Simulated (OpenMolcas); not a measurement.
## Run report: Pa⁴⁺ complex, multiconfigurational calculation

Pa⁴⁺ with 6 ligands (Cl; octahedron, 2.74 Å), neutralised by 6 outer point charges of +0.33 e, whose field is part of the energies. Computed at this level: state-averaged CASSCF, active space 1 electron in the shell 5f, basis ANO-RCC-VDZP on the metal and ANO-RCC-VDZP on the ligands, DKH2 scalar Hamiltonian, spin-orbit coupling by RASSI with atomic mean-field integrals (OpenMolcas).

Input file:
```
&GATEWAY
Coord
7

Pa 0.0 0.0 0.0
Cl 2.740000 0.000000 0.000000
Cl 0.000000 2.740000 0.000000
Cl -2.740000 0.000000 0.000000
Cl 0.000000 -2.740000 0.000000
Cl 0.000000 0.000000 2.740000
Cl 0.000000 0.000000 -2.740000
Basis=Pa.ANO-RCC-VDZP,Cl.ANO-RCC-VDZP
Group=XYZ
NoMove
AngMom=0.0 0.0 0.0
AMFI
RICD
XField
3 Angstrom 0
5.140000 0.000000 0.000000 0.333333
0.000000 5.140000 0.000000 0.333333
0.000000 0.000000 5.140000 0.333333
&SEWARD
&RASSCF
FileOrb=start.orb
Symmetry=2
Spin=2
nActEl=1 0 0
Inactive=48 49
Ras2=0 7
CIRoot=7 7 1
SDav=7
CIMx=300
Iter=150 100
PrWF=0.3
OrbListing=Nothing
MaxOrb=0
LevShft=1.0
>>> COPY $Project.JobIph JOB001
&RASSI
NrOfJobIphs=1 7
1 2 3 4 5 6 7
IphNames
JOB001
EJob
SpinOrbit
DIPRint=1.0
SOCoupling=1000.0
Subsets=2
Property=9
'ANGMOM' 1 'ANGMOM' 2 'ANGMOM' 3 'MLTPL  1' 1 'MLTPL  1' 2 'MLTPL  1' 3
'AMFI' 1 'AMFI' 2 'AMFI' 3
SOProperty=3
'ANGMOM' 1 'ANGMOM' 2 'ANGMOM' 3
```

The file start.orb holds starting orbitals from an earlier step. A driver script formed the levels outside the program, from RASSI's spin-orbit matrix and the active-space energies, averaged over the components of each term or state.

Run as:
```bash
OMP_NUM_THREADS=1 MOLCAS_MEM=2457 MOLCAS_PROJECT=a pymolcas a.inp > a.log  # once for each step of the input, in one work folder
```

The program's output (extracts):
```
--- SEWARD ---
Basis set label: PA.ANO-RCC...8S7P5D3F1G.

      Electronic valence basis set:
      ------------------
      Associated Effective Charge  91.000000 au
      Associated Actual Charge     91.000000 au
      Nuclear Model: Point charge

      Shell  nPrim  nBasis  Cartesian Spherical Contaminant
         s      27       8        X
         p      24       7        X
         d      18       5                 X
         f      14       3                 X
         g       6       1                 X
                  Relativistic Douglas-Kroll-Hess integrals:
                    - DKH order of Hamiltonian: 2
                    - DKH order of Properties : 0
                  Atomic mean-field integrals
--- RASSCF ---
Wave function specifications:
      -----------------------------

      Number of closed shell electrons         194
      Number of electrons in active shells       1
      Max number of holes in RAS1 space          0
      Max nr of electrons in RAS3 space          0
      Number of inactive orbitals               97
      Number of active orbitals                  7
      Number of secondary orbitals              88
      Spin quantum number                      0.5
      State symmetry                             2
Orbital specifications:
      -----------------------

      Symmetry species                           1   2
                                                ag  au
      Frozen orbitals                            0   0
      Inactive orbitals                         48  49
      Active orbitals                            0   7
      RAS1 orbitals                              0   0
      RAS2 orbitals                              0   7
      RAS3 orbitals                              0   0
      Secondary orbitals                        48  40
      Deleted orbitals                           0   0
      Number of basis functions                 96  96
      Number of CSFs                             7
      Number of root(s) required                 7
      Iter CI   SX   CI       RASSCF       Energy    max ROT     max BLB   max BLB  Level Ln srch  Step   QN
          iter iter root      energy       change     param      element    value   shift minimum  type update
 Nr of preliminary CI iterations:   1
      Total energies have been shifted. Add               -29000.00 au
        1   1    9    0  -943.74005635    0.00E+00   7.83E-02   48  60 1  2.64E-01*  0.87   0.00    SX    NO
        2   1   10    0  -944.24337883   -5.03E-01*  6.24E-02   48  60 1  1.68E-01*  0.62   0.00    SX    NO
        3   1    9    0  -944.38098552   -1.38E-01* -2.79E-02   48  60 1  7.67E-02*  0.65   0.00    SX    NO
        4   1    9    0  -944.40696964   -2.60E-02* -1.30E-02   48  60 1  3.64E-02*  0.68   0.00    SX    NO
        5   1    9    0  -944.41401023   -7.04E-03* -1.43E-02   48  60 1  1.88E-02*  0.69   2.21    LS   YES
        6   1    9    0  -944.41705587   -3.05E-03*  2.82E-03   27  64 2 -6.58E-03*  0.70   1.10    QN   YES
        7   1    8    0  -944.41743881   -3.83E-04*  1.68E-03   27  64 2 -3.08E-03*  0.69   1.60    LS   YES
        8   1    8    0  -944.41750206   -6.32E-05* -9.75E-04   22  69 2 -2.18E-03*  0.69   1.02    QN   YES
        9   1    8    0  -944.41754841   -4.64E-05* -6.06E-04   48  60 1 -8.03E-04*  0.69   1.62    LS   YES
       10   1    7    0  -944.41755645   -8.04E-06* -3.83E-04   16  64 1  1.22E-03*  0.69   1.00    QN   YES
       11   1    7    0  -944.41756245   -6.00E-06* -2.18E-04   49  53 2  2.90E-04*  0.69   1.57    LS   YES
       12   1    7    0  -944.41756336   -9.14E-07* -1.19E-04   18  66 1 -4.87E-04*  0.69   1.01    QN   YES
       13   1    6    0  -944.41756420   -8.32E-07* -5.17E-05   48  60 1 -1.51E-04*  0.69   1.43    LS   YES
       14   1    6    0  -944.41756428   -8.63E-08*  6.80E-05   11  51 2 -1.61E-04*  0.69   1.02    QN   YES
       15   1    6    0  -944.41756438   -9.43E-08* -2.35E-05   19  69 2 -3.57E-05   0.69   1.33    QN   YES
       16   1    5    0  -944.41756439   -1.37E-08*  5.50E-06   29  65 2 -9.78E-06   0.69   1.23    QN   YES
       17   1    5    0  -944.41756439   -1.70E-09   2.70E-06   19  69 2  5.00E-06   0.69   1.41    QN   YES
      Convergence after 17 iterations
       18   1    5    0  -944.41756439   -2.47E-10   2.70E-06   48  94 1 -2.09E-06   0.69   1.41    QN   YES
      Natural orbitals and occupation numbers for root  1
      sym 2:   0.000000   1.000000   0.000000   0.000000   0.000000   0.000000  -0.000000
      Natural orbitals and occupation numbers for root  2
      sym 2:   0.000000  -0.000000   0.000000   0.000000  -0.000000   1.000000   0.000000
      Natural orbitals and occupation numbers for root  3
      sym 2:   0.000000   0.000000  -0.000000   0.000000   1.000000  -0.000000   0.000000
::    RASSCF root number  1 Total energy: -29944.42488930
::    RASSCF root number  2 Total energy: -29944.42057304
::    RASSCF root number  3 Total energy: -29944.42057304
::    RASSCF root number  4 Total energy: -29944.42057304
::    RASSCF root number  5 Total energy: -29944.41211411
::    RASSCF root number  6 Total energy: -29944.41211411
::    RASSCF root number  7 Total energy: -29944.41211411
--- RASSI ---
SPIN-FREE ENERGIES:
  (Shifted by EMIN (a.u.) =     -29944.4248893027)

 SF State       Relative EMIN(au)   Rel lowest level(eV)    D:o, cm**(-1)

     1             0.0000000000        0.0000000000              0.0000
     2             0.0043162635        0.1174515119            947.3103
     3             0.0043162635        0.1174515119            947.3103
     4             0.0043162635        0.1174515119            947.3103
     5             0.0127751923        0.3476306924           2803.8306
     6             0.0127751923        0.3476306924           2803.8306
     7             0.0127751923        0.3476306924           2803.8306
     Dipole printing threshold changed to   1.00000000E+00
Eigenvalues of complex Hamiltonian:
   -----------------------------------
  (Shifted by EMIN (a.u.) =     -29944.4248893027)

 SO State       Relative EMIN(au)   Rel lowest level(eV)    D:o, cm**(-1)

     1            -0.0132726169        0.0000000000              0.0000
     2            -0.0132726169        0.0000000000              0.0000
     3            -0.0063881468        0.1873359748           1510.9665
     4            -0.0063881468        0.1873359748           1510.9665
     5            -0.0063881468        0.1873359757           1510.9665
     6            -0.0063881468        0.1873359757           1510.9665
     7             0.0137033221        0.7340526958           5920.5343
     8             0.0137033221        0.7340526958           5920.5343
     9             0.0198177296        0.9004341992           7262.4916
    10             0.0198177296        0.9004342003           7262.4916
    11             0.0198177296        0.9004341992           7262.4916
    12             0.0198177296        0.9004342003           7262.4916
    13             0.0239844963        1.0138176985           8176.9912
    14             0.0239844963        1.0138176985           8176.9912
Weights of the five most important spin-orbit-free states for each spin-orbit state.

 SO State  Total energy (au)           Spin-free states, spin, and weights
 -------------------------------------------------------------------------------------------------------
    1        -0.013273       1 0.5  0.5080    2 0.5  0.1640    4 0.5  0.1640    3 0.5  0.1640    7 0.5  0.0000
    2        -0.013273       1 0.5  0.5080    2 0.5  0.1640    4 0.5  0.1640    3 0.5  0.1640    7 0.5  0.0000
    3        -0.006388       5 0.5  0.3151    4 0.5  0.2640    3 0.5  0.2288    6 0.5  0.1208    7 0.5  0.0468
    4        -0.006388       5 0.5  0.3151    4 0.5  0.2635    3 0.5  0.2292    6 0.5  0.1204    7 0.5  0.0471
    5        -0.006388       2 0.5  0.3203    7 0.5  0.2747    6 0.5  0.2013    3 0.5  0.1157    4 0.5  0.0815
    6        -0.006388       2 0.5  0.3204    7 0.5  0.2750    6 0.5  0.2010    3 0.5  0.1162    4 0.5  0.0809
    7         0.013703       1 0.5  0.4920    4 0.5  0.1693    3 0.5  0.1693    2 0.5  0.1693    6 0.5  0.0000
    8         0.013703       1 0.5  0.4920    4 0.5  0.1693    3 0.5  0.1693    2 0.5  0.1693    6 0.5  0.0000
    9         0.019818       7 0.5  0.3064    2 0.5  0.2935    6 0.5  0.1978    3 0.5  0.1214    4 0.5  0.0677
   10         0.019818       5 0.5  0.3319    4 0.5  0.2521    3 0.5  0.2010    6 0.5  0.1463    7 0.5  0.0392
   11         0.019818       7 0.5  0.3065    2 0.5  0.2917    6 0.5  0.1974    3 0.5  0.1218    4 0.5  0.0692
   12         0.019818       5 0.5  0.3312    4 0.5  0.2545    3 0.5  0.1993    6 0.5  0.1484    7 0.5  0.0378
```

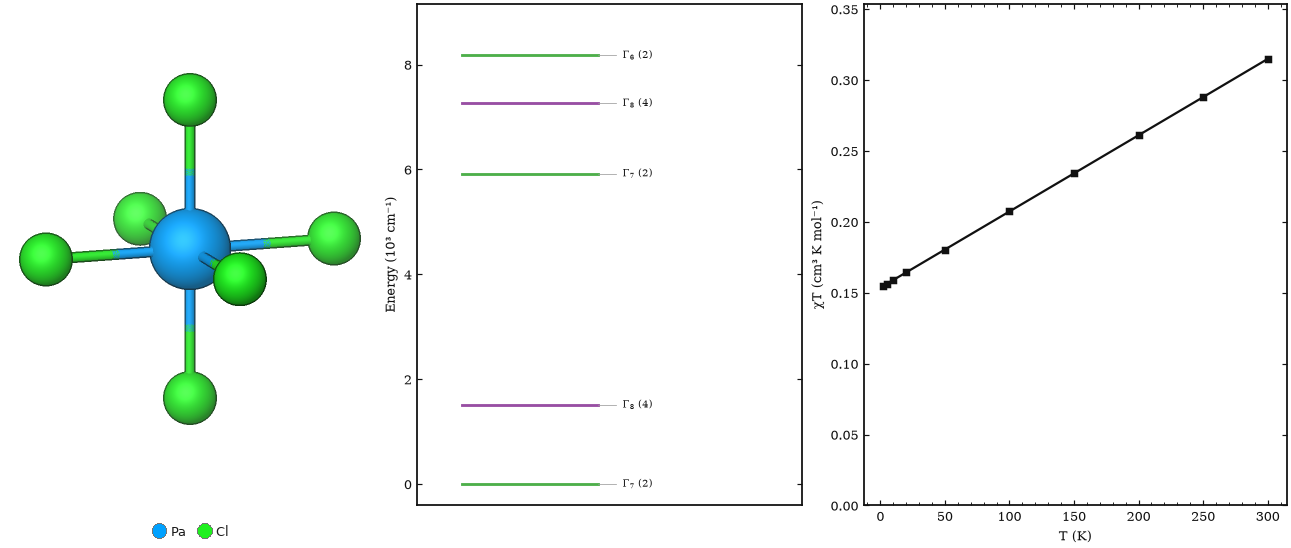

Figure 1. Pa⁴⁺ (5f) with 6 ligands, Cl⁻, at 2.74 Å (arrangement: octahedron, Oh), neutralised by outer point charges of +0.33 e, and its levels and susceptibility. Labels give the representation in O, Td, D4 or D3 as the site allows (double group for half-integer spin) where it could be assigned and, in brackets, the degeneracy; spin-free states, where drawn, share the zero of the spin-orbit levels. Powder susceptibility by Van Vleck's formula. The ground level is Γ₇, a Kramers doublet, 100 % from states of spin multiplicity 2, effective J = 2.56, with |mJ| = 3/2 the largest share (83 %). Its principal g values are 1.28, 1.28 and 1.28, isotropic. The next level lies at 1,510 cm⁻¹ (Γ₈). The lowest J multiplet spreads over 1,510 cm⁻¹. χT is 0.155 cm³ K mol⁻¹ at 2 K and 0.315 at 300 K, an effective moment of 1.59 μB. The active orbitals hold 96 to 100 % metal character (Löwdin), and the Mulliken charge of the metal is +1.97.

Key numbers:

- outcome: converged
- energy of the lowest spin-free term: −29944.42489 hartree
- energy of the lowest spin-orbit level: −29944.43816 hartree
- largest spread among components of a term: 0.0 cm⁻¹
- hardware: 1 thread of Arm Neoverse V1, 24 GiB of memory available, shared host
- wall time: 32 s
- peak memory: 1.3 GiB

Notes:

Limits: covalent bonds, ligand orbitals missing from the active space; distances are set from ionic radii, not optimised.
